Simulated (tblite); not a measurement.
**Frequency calculation of C₃H₉ClSi₂**

The run: frequency calculation of C₃H₉ClSi₂. Method and program: GFN2-xTB harmonic vibrations, gas phase (tblite 0.8.0).

It belongs to a series of runs on one base structure; here: H on C replaced by Cl.

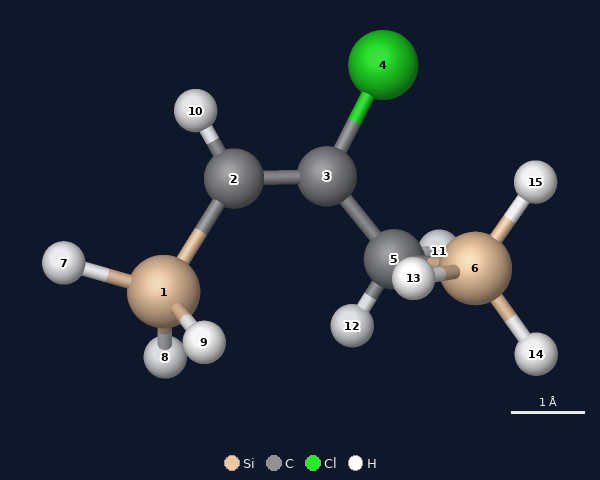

*The input geometry (ball-and-stick view, seen at a tilt; atoms are numbered from 1 in the order of the input).*

## Key numbers

- outcome: converged
- total energy: −516.9914 eV
- zero-point energy: 61.2690 kcal/mol
- hardware: 1 CPU thread, shared host
- wall time: 0.56 s
- peak memory: 0.18 GiB

## Input file
```
{"job": {"kind": "ir", "xc": "GFN2-xTB", "basis": "xTB"}, "charge": 0, "multiplicity": 1}
Si    -2.239525    -0.616392     0.079426
C     -1.253881     0.974867     0.214182
C     -0.006192     1.129891    -0.207173
Cl     0.792707     2.674470     0.000210
C      0.868755     0.104641    -0.813725
Si     2.128092    -0.575609     0.460975
H     -3.573970    -0.356091     0.620190
H     -2.352398    -1.033406    -1.322721
H     -1.595851    -1.691826     0.840976
H     -1.744506     1.824228     0.669048
H      1.415359     0.534802    -1.653678
H      0.255895    -0.711935    -1.193638
H      1.383594    -1.139143     1.586611
H      2.911453    -1.611788    -0.214572
H      3.006054     0.501281     0.911978
```

The first line tells a small driver script what to run in tblite; the rest is the geometry in Å.

Launched with:
```bash
OMP_NUM_THREADS=1 python <driver script> task.json out
```

## Output
```
mode    cm-1     km/mol
  1      47.4      0.07
  2      88.1      0.12
  3      99.7      0.07
  4     132.8      0.59
  5     158.1      0.19
  6     185.6      0.27
  7     303.2      4.67
  8     359.5      1.10
  9     478.7     16.32
 10     509.6     36.94
 11     519.2      8.41
 12     545.7     64.95
 13     564.2    110.42
 14     663.2      8.57
 15     728.4     33.82
 16     763.0     33.15
 17     768.1    140.70
 18     780.5    240.07
 19     785.7    210.50
 20     788.5    318.80
 21     798.9    162.91
 22     809.2    563.57
 23     815.5     42.97
 24     825.5      7.16
 25    1034.3     67.25
 26    1132.2     20.45
 27    1199.4     57.76
 28    1264.7     49.49
 29    1444.5      8.13
 30    1653.9    263.41
 31    2225.7    341.35
 32    2236.7    178.20
 33    2265.2    321.18
 34    2267.6    352.56
 35    2280.2    257.11
 36    2296.1    212.98
 37    2981.5     24.97
 38    2996.9     18.47
 39    3060.3     14.78
```

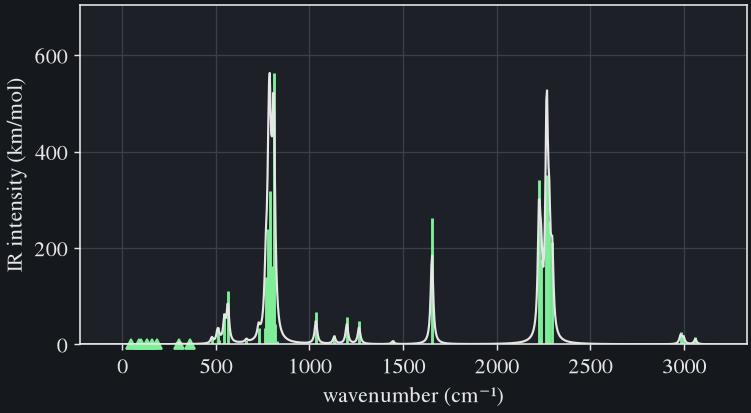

*Harmonic infrared spectrum, unscaled: sticks (degenerate modes added up, dark ones marked on the axis) with a Lorentzian envelope of 16 cm⁻¹ full width, scaled to the tallest stick.*

39 modes from 47 to 3060 cm⁻¹, none imaginary. The strongest line is at 809 cm⁻¹ (564 km/mol).

Hardware: one thread of Arm Neoverse V1. The machine was shared with other jobs.
